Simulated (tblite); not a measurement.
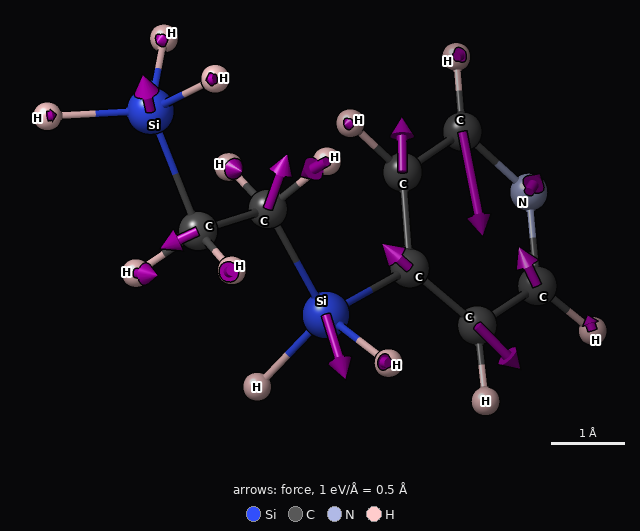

Starting geometry of C$_{7}$H$_{13}$NSi$_{2}$ with the computed forces as purple arrows. Style: ball-and-stick. Shown from a free direction.

Theory: tblite 0.8.0, GFN2-xTB geometry optimisation, gas phase. 

Is this structure relaxed? If not, where do the atoms go?

Answer. It isn't relaxed: the largest force vector, on a C atom, is 3.03 eV/Å. The final displacements have little in common with the starting forces (cosine between the two patterns 0.12). The largest move after the best rigid fit is that of an H atom, 1.17 Å. By element the largest moves are H 1.17 Å, Si 0.37 Å, C 0.36 Å, N 0.33 Å. Among the contacts that change: C–Si 1.834 → 1.899 Å, C–H 1.138 → 1.092 Å, C–Si 1.850 → 1.892 Å, C–C 1.353 → 1.392 Å. Bond angles that change, for instance: N–C–C 116.1° → 123.5°, N–C–H 122.0° → 115.4°, Si–C–C 106.4° → 112.7°. Among other motions, torsion angles change about C–Si by about 35°. After 108 geometry steps the energy has fallen by 0.582 eV.

Run time: the GFN2-xTB geometry optimisation behind this (23 atoms in its input) took 1.2 s of wall time on one thread of Arm Neoverse V1, with a peak memory of 0.18 GiB. The host was shared with other jobs, which can slow a run.
